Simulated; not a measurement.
**U-revPBE/def2-TZVP run of BCl2 (SMILES Cl[B]Cl)**

Aim: the electronic atomisation energy of BCl2 at U-revPBE/def2-TZVP, from 3 runs. 

The results are computed with an electronic-structure code.

40 further runs of the same task are left out: 40 set aside as unsound or not needed.

**1. The molecule**

The species is BCl2 (3 atoms), meant as a doublet with charge 0. As SMILES, `Cl[B]Cl`. The shape is that of a PBE0-D4/def2-TZVP optimisation.

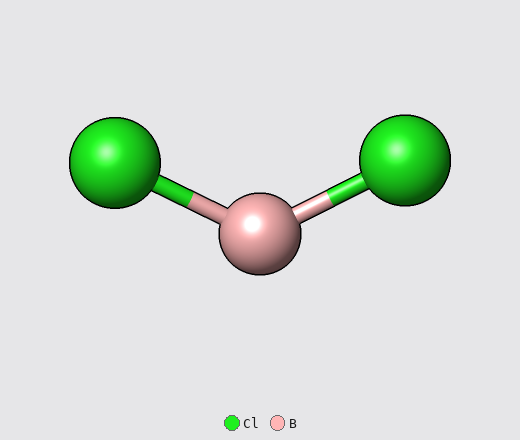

The structure, seen from a chosen angle (chlorine green, boron pink).

**2. The energy at U-revPBE/def2-TZVP**

input.yaml

```yaml
crystal:
  periodic: [false, false, false]
  atoms:
    - symbol: Cl
      position_ang: [0.371500, -1.525600, 0.030000]
    - symbol: B
      position_ang: [-0.463900, -0.050300, -0.256900]
    - symbol: Cl
      position_ang: [0.081500, 1.511100, 0.213700]
basis:
  gaussian: {orbitals: def2-TZVP}
magnetization: {spin_polarized: true, initial_magnetization: 1}
hamiltonian: {xc: {name: revPBE}}
accuracy: high
output: {orbitals: {seedname: orbitals}}
```

Run with:

```console
dft run input.yaml --threads 1 --pin off --max-ram 3480MiB --events-out events.jsonl --progress --plain --runs-dir runs
```

The log of the run:

```text
Warning: RAYON_NUM_THREADS=1 ignored (pool sized by the plan → 1); use --threads N
Functional definition: revPBE
  name "revPBE"
  parameter kappa = 1.245
  parameter beta = 0.06672455060314922
  exchange = pbe_x(kappa = kappa, mu = beta*pi^2/3)
  correlation = pbe_c(beta = beta)
1585 factors; integrals over basis functions are off by at most 3.6e-9 eV
mean field evaluation 1: about -25716.4197 eV, gradient 1.6e1 eV
mean field evaluation 2: about -25713.8641 eV, gradient 2.6e1 eV
mean field evaluation 4: about -25717.8874 eV, gradient 9.4e-1 eV
mean field evaluation 8: about -25717.8868 eV, gradient 4.1e-2 eV
mean field evaluation 16: about -25717.8868 eV, gradient 5.5e-6 eV
mean field -25717.88680412 eV, -945.1149078418 hartree, gradient 3.3e-8 eV, S^2 0.753405; 0 other end points of the search recorded, 0 dependent functions left out
reference -25717.88680744 eV, -945.1149079635 hartree; 20, 19 occupied and 85, 86 virtual orbitals, 1585 factors
Total energy: -25717.88680744 eV, -945.1149079635 hartree
```

It took 7.2 s on 1 thread of Arm Neoverse V1, shared host; peak memory 0.25 GiB.

**3. The B atom, same level**

input.yaml

```yaml
crystal:
  periodic: [false, false, false]
  atoms:
    - {symbol: B, position_ang: [0.000000, 0.000000, 0.000000]}
basis:
  gaussian: {orbitals: def2-TZVP}
magnetization: {spin_polarized: true, initial_magnetization: 1}
hamiltonian: {xc: {name: revPBE}}
accuracy: high
```

Run the same way, it converges to -24.65285 Eh (log not shown).

**4. The Cl atom, same level**

molecule.yaml

```yaml
crystal:
  periodic: [false, false, false]
  atoms:
    - {symbol: Cl, position_ang: [0.000000, 0.000000, 0.000000]}
basis:
  gaussian: {orbitals: def2-TZVP}
magnetization: {spin_polarized: true, initial_magnetization: 1}
hamiltonian: {xc: {name: revPBE}}
accuracy: high
```

Run the same way, it converges to -460.06615 Eh (log not shown).

**5. Results**

Level: U-revPBE/def2-TZVP.

| quantity | value |
| --- | --- |
| molecule: total energy | -945.11491 Eh |
| molecule: HOMO energy (highest over α and β) | -5.08 eV |
| molecule: LUMO energy (lowest over α and β) | -2.84 eV |
| molecule: ⟨S²⟩ | 0.753 |
| B atom: total energy | -24.65285 Eh |
| B atom: ⟨S²⟩ | 0.754 |
| Cl atom: total energy | -460.06615 Eh |
| Cl atom: ⟨S²⟩ | 0.753 |
| electronic atomisation energy | 8.973 eV |

In words: Taking the molecule apart into free atoms costs 8.97 eV (866 kJ/mol), before zero-point energy and without spin-orbit coupling.
